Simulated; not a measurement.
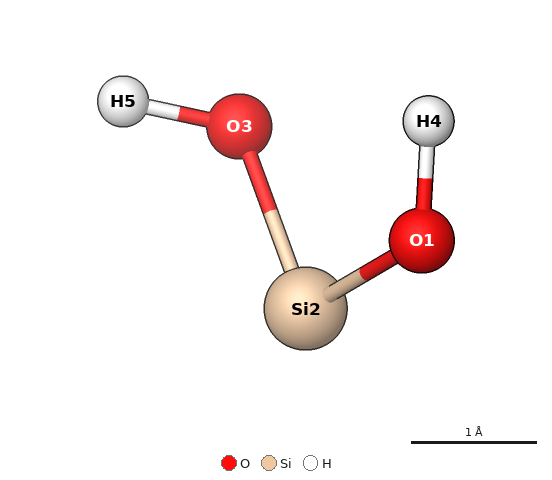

Simulated data, not a measurement (program: the program).

Orthographic view with a scale bar. Geometry: moved along internal coordinates away from the minimum.

Reconstruct the coordinates (Å) as seen: x to the right, y up, z towards the viewer, origin at the mean of the atomic positions.

```xyz
5
H2O2Si
O    0.94  -0.49   0.93
Si   0.02  -1.03  -0.31
O   -0.52   0.43  -0.91
H    1.00   0.47   1.06
H   -1.44   0.63  -0.77
```

Run time: the run behind this (5 atoms in its input) took 0.8 s of wall time on 2 threads (processor not recorded). The program was a development build.
